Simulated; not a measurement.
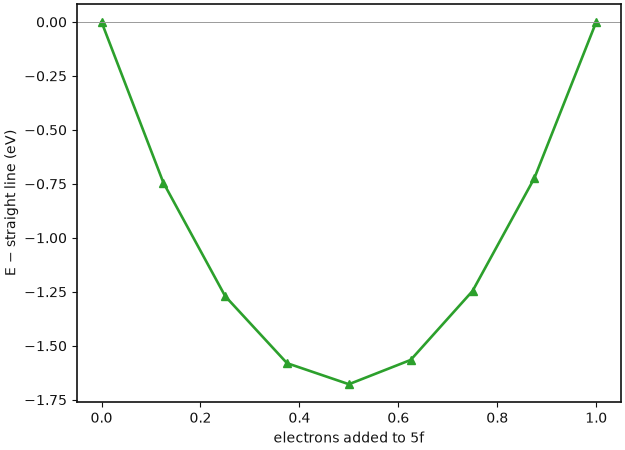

The calculation used the in-house radial solver at this level: Dirac Kohn-Sham, PBE, spin-unpolarised, spherical densities, finite nucleus. The occupation of the 5f shell is varied from Th⁴⁺ ([Rn]) to Th³⁺ ([Rn] 5f1 (5f5/2: 1)), with spherical fractional occupations. The plot shows the total energy less the straight line between the end points.

Question: Describe the curve.

Answer: The curve is convex (below the straight line), with the largest deviation among the points computed, −1.68 eV, at 0.5. The end points differ by 29.4 eV, the energy to take the electron out. Convexity is the mark of the delocalisation error, which puts fractional charges too low; for p, d and f shells the spherical spreading of the fraction adds to it.

Time and hardware: 9 timed runs behind this took 0.23 to 0.25 s of wall time each (median 0.25 s), on one thread of Arm Neoverse N1. The hosts were shared with other jobs.
